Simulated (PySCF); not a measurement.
# C₅H₁₀Se: a tour of settings

Which settings matter for C₅H₁₀Se (`C[C@@H]1CC[Se]C1`)?

Computed with PySCF 2.14.0, with density-fitted response routines of our own, on a single molecule in the gas phase. Atoms are numbered from 0 throughout.

### Step 1. Starting geometry

16 atoms, charge 0, multiplicity 1; geometry from: GFN2-xTB.

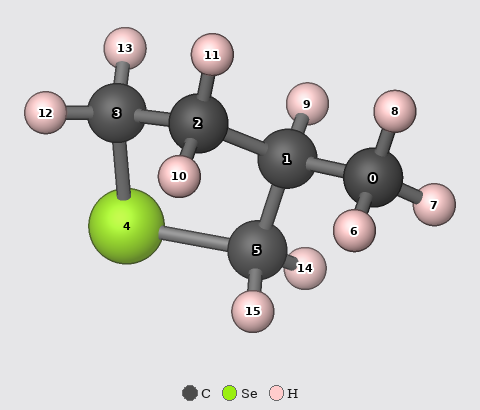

As it starts; carbon dark grey, selenium green, hydrogen pink, atoms numbered.

### Step 2. NMR shieldings: PBE0/6-31G

Job settings and geometry (Å):

```
{"job": {"kind": "nmr", "xc": "PBE0", "basis": "6-31G", "pop": true, "grid": 4}, "charge": 0, "multiplicity": 1}
C     -1.607480    -1.000547     0.133628
C     -0.335226    -0.314584    -0.350431
C      0.777028    -0.330999     0.698600
C      1.953353     0.447286     0.138912
Se     1.176240     2.023707    -0.773348
C     -0.592679     1.148883    -0.685769
H     -1.974532    -0.525840     1.041373
H     -2.385240    -0.942249    -0.624523
H     -1.414944    -2.049291     0.348260
H      0.028719    -0.825676    -1.248955
H      0.413054     0.145481     1.611775
H      1.078466    -1.351807     0.939904
H      2.646878     0.789747     0.905275
H      2.498633    -0.129304    -0.609986
H     -1.102707     1.284523    -1.638688
H     -1.167160     1.639614     0.102561
```

With the program's defaults for keys left out, this is: GIAO PBE0/6-31G NMR shielding, non-relativistic, gas phase.

Command:

```console
$ OMP_NUM_THREADS=1 python probes_run.py task.json out
```

This one command runs all jobs of the session in turn.

The log of the run:

```text
coarse grid: 57952 points
cycle   1  E = -2597.1445679452  dE = -2.943e-01  |g| = 3.428e-01  |ddm| = 3.651e+00
cycle   2  E = -2597.1487752319  dE = -4.207e-03  |g| = 3.325e-01  |ddm| = 8.517e-01
cycle   3  E = -2597.1754801376  dE = -2.670e-02  |g| = 3.305e-02  |ddm| = 3.939e-01
cycle   4  E = -2597.1757418682  dE = -2.617e-04  |g| = 1.949e-02  |ddm| = 9.564e-02
cycle   5  E = -2597.1758329492  dE = -9.108e-05  |g| = 2.853e-03  |ddm| = 2.508e-02
cycle   6  E = -2597.1758348786  dE = -1.929e-06  |g| = 1.118e-03  |ddm| = 5.020e-03
final grid: 330312 points
cycle   7  E = -2597.1759032184  dE =  6.226e-08  |g| = 1.312e-03  |ddm| = 3.321e-03
cycle   8  E = -2597.1759029607  dE =  2.577e-07  |g| = 1.630e-03  |ddm| = 3.118e-03
cycle   9  E = -2597.1759036668  dE = -7.061e-07  |g| = 1.291e-04  |ddm| = 1.740e-03
cycle  10  E = -2597.1759036703  dE = -3.586e-09  |g| = 1.002e-05  |ddm| = 1.752e-04
cycle  11  E = -2597.1759036704  dE = -3.092e-11  |g| = 3.697e-06  |ddm| = 2.210e-05
converged SCF energy = -2597.1759036704

GIAO shielding tensors (ppm)
atom      isotropic    diamagn.    paramagn.     s11        s22        s33       span
  0 C      180.710     245.779     -65.069    165.995    174.149    201.986     35.991
  1 C      159.391     239.646     -80.255    132.133    166.217    179.823     47.689
  2 C      160.026     244.552     -84.526    130.403    169.680    179.995     49.593
  3 C      169.523     249.709     -80.186    130.484    183.500    194.584     64.100
  4 Se    1802.268    2989.089   -1186.820   1349.639   1673.112   2384.054   1034.415
  5 C      163.043     249.948     -86.905    122.032    171.187    195.911     73.879
  6 H       32.124      30.147       1.977     28.211     30.243     37.918      9.707
  7 H       31.615      30.019       1.596     26.601     29.322     38.923     12.321
  8 H       31.531      29.963       1.568     26.300     29.205     39.087     12.786
  9 H       30.757      30.760      -0.003     26.709     29.249     36.314      9.606
 10 H       31.362      30.812       0.550     26.652     30.213     37.220     10.568
 11 H       30.829      30.906      -0.076     24.931     29.456     38.101     13.171
 12 H       30.423      30.096       0.327     24.170     27.796     39.305     15.135
 13 H       30.065      30.413      -0.348     23.732     27.793     38.671     14.940
 14 H       30.371      30.672      -0.301     24.109     28.884     38.119     14.010
 15 H       30.416      30.894      -0.478     23.924     29.721     37.602     13.678
```

Run time: 20 s. Hardware: 1 thread of Intel Xeon Platinum 8488C, shared host; peak memory 0.57 GiB.

The references, computed at this level on geometries of the same kind, shield at (ppm): 1H TMS 33.07, 13C TMS 201.7, 77Se Me2Se 1973. Their shielding less the atom's gives the shift. The references are single molecules in the gas phase. Atoms listed in one row are averaged.

| atoms | environment | σ (ppm) | δ (ppm) |
| --- | --- | --- | --- |
| C1 | sp3 CH in a ring | 159.4 | 42.3 |
| C2 | sp3 CH2 in a ring | 160.0 | 41.7 |
| C5 | sp3 CH2 bonded to Se | 163.0 | 38.7 |
| C3 | sp3 CH2 bonded to Se | 169.5 | 32.2 |
| C0 | methyl carbon | 180.7 | 21.0 |
| H13 | hydrogen on an sp3 CH2 bonded to Se | 30.07 | 3.00 |
| H14 | hydrogen on an sp3 CH2 bonded to Se | 30.37 | 2.70 |
| H15 | hydrogen on an sp3 CH2 bonded to Se | 30.42 | 2.65 |
| H12 | hydrogen on an sp3 CH2 bonded to Se | 30.42 | 2.65 |
| H9 | hydrogen on an sp3 CH in a ring | 30.76 | 2.31 |
| H11 | hydrogen on an sp3 CH2 in a ring | 30.83 | 2.24 |
| H10 | hydrogen on an sp3 CH2 in a ring | 31.36 | 1.71 |
| H6, H7, H8 | hydrogen on a methyl carbon | 31.76 | 1.31 |
| Se4 | selenium bonded to 2 C, in a 5-membered ring | 1802 | 170 |

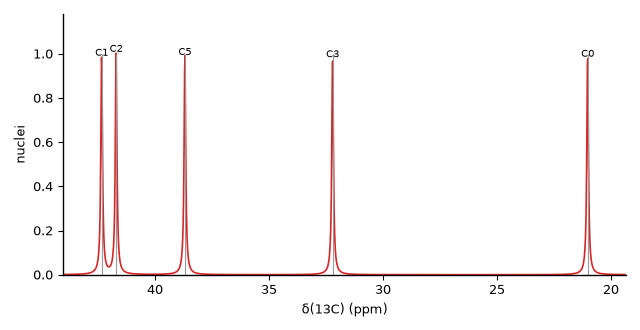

13C lines at the computed shifts, without couplings. Lines are broadened to a width of 0.09 ppm (Lorentzian).

The run also stored atomic charges by several schemes (e):

| atoms | Mulliken | IAO | Hirshfeld | ESP fit |
| --- | --- | --- | --- | --- |
| C0 | -0.48 | -0.44 | -0.10 | -0.53 |
| C1 | -0.16 | -0.10 | -0.01 | 0.20 |
| C2 | -0.30 | -0.27 | -0.06 | -0.41 |
| C3 | -0.59 | -0.38 | -0.07 | -0.18 |
| Se4 | 0.27 | 0.06 | -0.06 | -0.22 |
| C5 | -0.59 | -0.38 | -0.07 | -0.31 |

ESP fit charges:

C0 -0.53; C1 0.20; C2 -0.41; C3 -0.18; Se4 -0.22; C5 -0.31; H6 0.14; H7 0.13; H8 0.15; H9 0.08; H10 0.17; H11 0.15; H12 0.16; H13 0.13; H14 0.17; H15 0.17

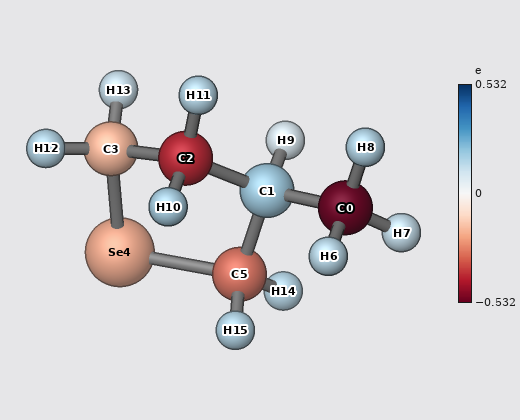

ESP fit charges, as colours on the atoms.

Mayer bond orders: C0–C1 0.96, C1–C2 0.94, C2–C3 0.94, C3–Se4 0.95, Se4–C5 0.96, C5–C1 0.93.

Ring of atoms C1, C2, C3, Se4, C5: NICS(0) -8.2, NICS(1) -4.2, NICS(1)zz -2.3 ppm (means of both faces).

### Step 3. J couplings: PBE0/STO-3G

Same as in step 2 but for these lines:

```diff
@@ -1,2 +1,2 @@
-{"job": {"kind": "nmr", "xc": "PBE0", "basis": "6-31G", "pop": true, "grid": 4}, "charge": 0, "multiplicity": 1}
+{"job": {"kind": "j", "xc": "PBE0", "basis": "STO-3G", "scf": {"damp": 0.1}}, "charge": 0, "multiplicity": 1}
 C     -1.607480    -1.000547     0.133628
```

Method: PBE0/STO-3G indirect spin-spin coupling, non-relativistic, gas phase.

The log of the run:

```text
damping 0.10 in the first 6 cycles
final grid: 122840 points
cycle   1  E = -2568.5757702800  dE = -2.488e+00  |g| = 4.461e-01  |ddm| = 4.870e+00
cycle   2  E = -2568.6682171495  dE = -9.245e-02  |g| = 2.477e-01  |ddm| = 1.518e+00
cycle   3  E = -2568.6775859261  dE = -9.369e-03  |g| = 2.196e-01  |ddm| = 7.938e-01
cycle   4  E = -2568.6811585034  dE = -3.573e-03  |g| = 2.005e-01  |ddm| = 6.287e-01
cycle   5  E = -2568.6839567114  dE = -2.798e-03  |g| = 1.793e-01  |ddm| = 5.534e-01
cycle   6  E = -2568.6814351731  dE =  2.522e-03  |g| = 1.996e-01  |ddm| = 5.480e-01
cycle   7  E = -2568.6786305877  dE =  2.805e-03  |g| = 2.190e-01  |ddm| = 6.040e-01
cycle   8  E = -2568.6948459737  dE = -1.622e-02  |g| = 7.603e-04  |ddm| = 3.146e-01
cycle   9  E = -2568.6948460575  dE = -8.377e-08  |g| = 6.383e-04  |ddm| = 1.961e-03
cycle  10  E = -2568.6948461806  dE = -1.231e-07  |g| = 4.886e-05  |ddm| = 8.719e-04
cycle  11  E = -2568.6948461814  dE = -7.849e-10  |g| = 1.638e-05  |ddm| = 9.777e-05
converged SCF energy = -2568.6948461814

Indirect spin-spin couplings (Hz)
  i      j    bonds     total        FC       PSO       DSO        SD
  0 C    1 C    1     26.631    27.083    -0.697     0.246         -
  0 C    2 C    2     -0.747    -0.732    -0.051     0.036         -
  0 C    3 C    3      2.156     2.196     0.005    -0.045         -
  0 C    5 C    2     -1.188    -1.194    -0.051     0.057         -
  0 C    6 H    1    105.075   104.399    -0.141     0.817         -
  0 C    7 H    1    105.109   104.456    -0.133     0.786         -
  0 C    8 H    1    104.345   103.695    -0.131     0.781         -
  0 C    9 H    2     -4.092    -4.023    -0.024    -0.046         -
  0 C   10 H    3      1.147     1.062    -0.028     0.113         -
  0 C   11 H    3      0.489     0.466    -0.018     0.040         -
  0 C   13 H    4     -0.323    -0.167     0.052    -0.207         -
  0 C   14 H    3      0.379     0.382    -0.003     0.000         -
  0 C   15 H    3      1.668     1.510    -0.030     0.188         -
  1 C    2 C    1     26.462    26.965    -0.810     0.307         -
  1 C    3 C    2     -0.422    -0.399    -0.121     0.099         -
  1 C    5 C    1     26.850    27.442    -0.932     0.340         -
  1 C    6 H    2     -4.506    -4.511    -0.018     0.023         -
  1 C    7 H    2     -4.044    -4.041    -0.006     0.003         -
  1 C    8 H    2     -4.005    -4.002    -0.004     0.002         -
  1 C    9 H    1    109.302   108.159    -0.257     1.400         -
  1 C   10 H    2     -4.396    -4.480    -0.065     0.149         -
  1 C   11 H    2     -3.153    -3.199    -0.020     0.066         -
  1 C   12 H    3      4.172     4.424     0.079    -0.331         -
  1 C   13 H    3      0.365     0.264    -0.042     0.144         -
  1 C   14 H    2     -3.287    -3.328    -0.067     0.108         -
  1 C   15 H    2     -3.567    -3.630    -0.090     0.153         -
  2 C    3 C    1     27.125    27.740    -0.922     0.308         -
  2 C    5 C    2     -0.366    -0.341    -0.120     0.095         -
  2 C    6 H    3      1.202     1.075    -0.019     0.145         -
  2 C    7 H    3      4.864     5.120     0.093    -0.349         -
  2 C    8 H    3      0.773     0.666    -0.008     0.115         -
  2 C    9 H    2     -4.223    -4.276    -0.073     0.125         -
  2 C   10 H    1    107.424   106.423    -0.227     1.228         -
  2 C   11 H    1    106.702   105.781    -0.215     1.137         -
  2 C   12 H    2     -3.422    -3.389    -0.058     0.025         -
  2 C   13 H    2     -3.602    -3.569    -0.098     0.064         -
  2 C   14 H    3      3.965     4.249     0.080    -0.365         -
  2 C   15 H    3      0.372     0.297    -0.046     0.120         -
  3 C    5 C    2      0.642     0.621    -0.009     0.030         -
  3 C    6 H    4     -0.348    -0.235     0.046    -0.160         -
  3 C    8 H    4     -0.285    -0.190     0.050    -0.145         -
  3 C    9 H    3      0.981     0.783    -0.084     0.282         -
  3 C   10 H    2     -4.788    -4.796    -0.140     0.148         -
  3 C   11 H    2     -3.739    -3.779    -0.037     0.077         -
  3 C   12 H    1    114.071   113.240    -0.487     1.318         -
  3 C   13 H    1    113.272   112.392    -0.469     1.350         -
  3 C   14 H    3      1.277     1.634     0.083    -0.440         -
  3 C   15 H    3     -0.199    -0.028     0.046    -0.217         -
  5 C    6 H    3      1.243     1.083    -0.037     0.198         -
  5 C    7 H    3      1.039     0.846    -0.016     0.209         -
  5 C    8 H    3      5.607     5.822     0.089    -0.304         -
  5 C    9 H    2     -4.531    -4.605    -0.143     0.217         -
  5 C   10 H    3      1.086     0.900    -0.081     0.268         -
  5 C   11 H    3      5.440     5.692     0.082    -0.334         -
  5 C   12 H    3      1.036     1.388     0.081    -0.433         -
  5 C   13 H    3     -0.192    -0.020     0.049    -0.221         -
  5 C   14 H    1    113.552   112.688    -0.513     1.377         -
  5 C   15 H    1    112.793   111.875    -0.504     1.421         -
  6 H    7 H    2    -13.888   -12.107     0.516    -2.296         -
  6 H    8 H    2    -13.960   -12.169     0.514    -2.305         -
  6 H    9 H    3      9.477    11.417     0.549    -2.488         -
  6 H   10 H    4      1.227    -0.157    -0.384     1.768         -
  6 H   11 H    4     -0.446    -0.151     0.064    -0.360         -
  6 H   12 H    5     -0.594    -0.016     0.193    -0.771         -
  6 H   13 H    5     -0.839     0.016     0.287    -1.143         -
  6 H   14 H    4     -0.632    -0.153     0.160    -0.638         -
  6 H   15 H    4      1.411    -0.164    -0.378     1.954         -
  7 H    8 H    2    -14.148   -12.291     0.542    -2.398         -
  7 H    9 H    3      2.036     2.112    -0.011    -0.066         -
  7 H   10 H    4     -1.494    -0.504     0.314    -1.304         -
  7 H   11 H    4     -1.529    -0.463     0.316    -1.382         -
  7 H   12 H    5     -0.625     0.428     0.301    -1.354         -
  7 H   13 H    5     -0.731    -0.043     0.233    -0.922         -
  7 H   14 H    4      0.772    -0.176    -0.225     1.172         -
  8 H    9 H    3      2.259     2.288    -0.032     0.003         -
  8 H   10 H    4     -0.390    -0.191     0.050    -0.249         -
  8 H   11 H    4      0.791    -0.196    -0.299     1.286         -
  8 H   12 H    5     -0.631     0.055     0.235    -0.920         -
  8 H   13 H    5     -0.268     0.019     0.137    -0.423         -
  8 H   14 H    4     -1.337    -0.374     0.315    -1.278         -
  8 H   15 H    4     -1.371    -0.408     0.324    -1.288         -
  9 H   10 H    3      9.721    11.505     0.556    -2.340         -
  9 H   11 H    3      2.671     2.511    -0.060     0.220         -
  9 H   12 H    4     -1.632    -0.441     0.321    -1.513         -
  9 H   13 H    4      1.257    -0.170    -0.347     1.775         -
  9 H   14 H    3      4.644     4.028    -0.150     0.766         -
  9 H   15 H    3      9.202    10.924     0.497    -2.219         -
 10 H   11 H    2    -13.025   -11.887     0.415    -1.552         -
 10 H   12 H    3      4.913     4.417    -0.127     0.623         -
 10 H   13 H    3      9.300    11.082     0.480    -2.262         -
 10 H   14 H    4     -1.652    -0.416     0.337    -1.572         -
 10 H   15 H    4      1.242    -0.169    -0.341     1.752         -
 11 H   12 H    3      0.501     0.910     0.144    -0.552         -
 11 H   13 H    3      4.063     3.705    -0.093     0.450         -
 11 H   14 H    4     -0.599     0.743     0.411    -1.753         -
 11 H   15 H    4     -1.502    -0.427     0.344    -1.420         -
 12 H   13 H    2    -10.372    -9.538     0.500    -1.335         -
 12 H   14 H    4     -2.238    -0.150     0.336    -2.424         -
 12 H   15 H    4     -1.310    -0.244     0.159    -1.225         -
 13 H   14 H    4     -1.358    -0.260     0.167    -1.265         -
 13 H   15 H    4     -1.623     0.101     0.340    -2.063         -
 14 H   15 H    2    -10.281    -9.582     0.438    -1.137         -
```

Wall time 6 s (1 thread of Intel Xeon Platinum 8488C, shared host); peak memory 0.67 GiB.

The basis is not made for couplings: without tight functions at the nuclei these values are rough.

A choice of the couplings up to four bonds, sorted by the number of bonds, with means over like pairs; isotopes 13C, 1H:

| pair | bonds | J (Hz) | Fermi contact (Hz) | dihedral (°) |
| --- | --- | --- | --- | --- |
| C3–H12 | 1 | 114.1 | 113.2 | – |
| C5–H14 | 1 | 113.6 | 112.7 | – |
| C3–H13 | 1 | 113.3 | 112.4 | – |
| C5–H15 | 1 | 112.8 | 111.9 | – |
| C1–H9 | 1 | 109.3 | 108.2 | – |
| C2–H10 | 1 | 107.4 | 106.4 | – |
| C2–H11 | 1 | 106.7 | 105.8 | – |
| C0–H6 | 1 | 104.8 | 104.2 | – |
| C2–C3 | 1 | 27.1 | 27.7 | – |
| H6–H7 | 2 | -14.0 | -12.2 | – |
| H10–H11 | 2 | -13.0 | -11.9 | – |
| H12–H13 | 2 | -10.4 | -9.5 | – |
| H14–H15 | 2 | -10.3 | -9.6 | – |
| C3–H10 | 2 | -4.8 | -4.8 | – |
| C5–H9 | 2 | -4.5 | -4.6 | – |
| C1–H10 | 2 | -4.4 | -4.5 | – |
| C2–H9 | 2 | -4.2 | -4.3 | – |
| C1–H6 | 2 | -4.2 | -4.2 | – |
| H9–H10 | 3 | 9.7 | 11.5 | -178 |
| H10–H13 | 3 | 9.3 | 11.1 | 165 |
| H9–H15 | 3 | 9.2 | 10.9 | 167 |
| C5–H11 | 3 | 5.4 | 5.7 | -176 |
| H10–H12 | 3 | 4.9 | 4.4 | 41 |
| H9–H14 | 3 | 4.6 | 4.0 | 44 |
| H6–H9 | 3 | 4.6 | 5.3 | – |
| C1–H12 | 3 | 4.2 | 4.4 | 160 |
| H11–H13 | 3 | 4.1 | 3.7 | 46 |
| H12–H14 | 4 | -2.2 | -0.1 | – |
| H10–H14 | 4 | -1.7 | -0.4 | – |
| H9–H12 | 4 | -1.6 | -0.4 | – |
| H13–H15 | 4 | -1.6 | 0.1 | – |
| H11–H15 | 4 | -1.5 | -0.4 | – |
| H13–H14 | 4 | -1.4 | -0.3 | – |
| H12–H15 | 4 | -1.3 | -0.2 | – |
| H9–H13 | 4 | 1.3 | -0.2 | – |
| H10–H15 | 4 | 1.2 | -0.2 | – |

The spin-dipole term was not solved, so all couplings lack that part.

The response was solved for the nuclei of C, H alone, so couplings that need other nuclei can be missing.

Shifts (PBE0/6-31G, unscaled) and these couplings together give the proton spectrum at 500 MHz below.

1H NMR δ 3.00 (m, 1H), 2.70 (m, 1H), 2.65 (m, 1H), 2.65 (m, 1H), 2.31 (m, 1H), 2.24 (m, 1H), 1.71 (m, 1H), 1.31 (d, J = 4.6 Hz, 3H).

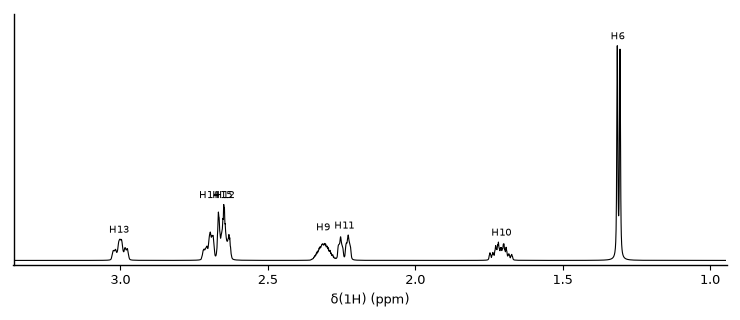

Simulated proton spectrum at 500 MHz, by exact diagonalisation of each spin system; lines 1.2 Hz wide, exchangeable protons uncoupled.

(Part 1 of 2 ends here.)
